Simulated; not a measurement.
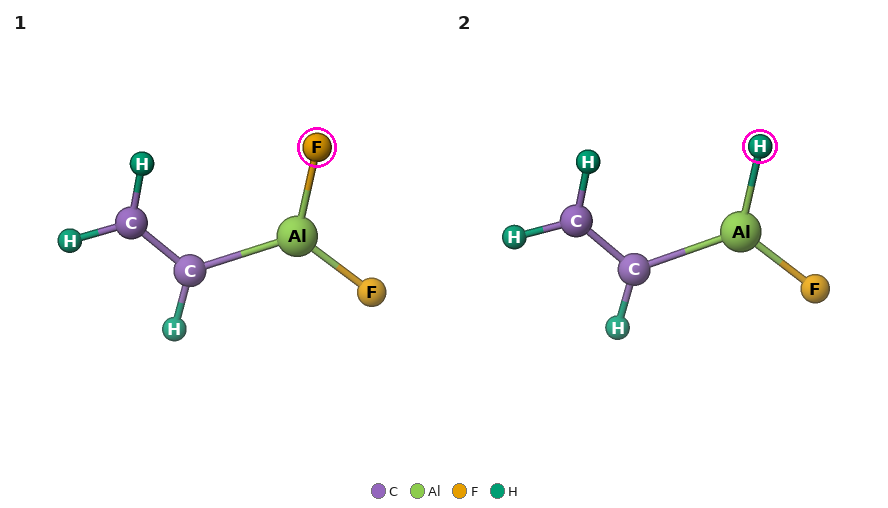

2 molecules with one skeleton, seen from the same side and at one scale; the atom that differs is circled. Each species is neutral and a spin singlet. Computed geometries: PBE0-D4/def2-TZVP optimisations, one conformation each. Properties computed with an electronic-structure code.

One atom differs, called X below: F in panel 1, H in panel 2. Their formulas are C2H3AlF2 (`C=[CH][Al]([F])[F]`), C2H4AlF (`C=[CH][AlH][F]`).

**In which is the length of X–Al larger (PBE0-D4/def2-TZVP)?**

In panel 1 (X = F).

**In which is the HOMO energy (Kohn–Sham orbital) higher (r2SCAN-D4/def2-TZVPP)?**

In panel 2 (X = H).

Give the values. With PBE0-D4/def2-TZVP: length of X–Al (Å), angle C–Al–X (°). With r2SCAN-D4/def2-TZVPP: dipole moment (D), HOMO energy (Kohn–Sham orbital) (eV), HOMO–LUMO gap (eV).

```tsv
quantity	1 (F)	2 (H)	2 − 1
length of X–Al (Å)	1.643	1.578	−0.065
angle C–Al–X (°)	119.7	121.7	+2.0
dipole moment (D)	2.33	1.98	−0.35
HOMO energy (Kohn–Sham orbital) (eV)	−7.66	−7.32	+0.34
HOMO–LUMO gap (eV)	5.59	5.27	−0.32
```

Wall-clock times with 8 atoms in the input: r2SCAN-D4/def2-TZVPP single point (2 runs), 2.5 to 4.5 s each; PBE0-D4/def2-TZVP relaxation (2 runs), 15 to 22 s each. They ran on 2 threads (processor not recorded). The times give a sense of scale, and aren't a controlled comparison. The program was a development build.
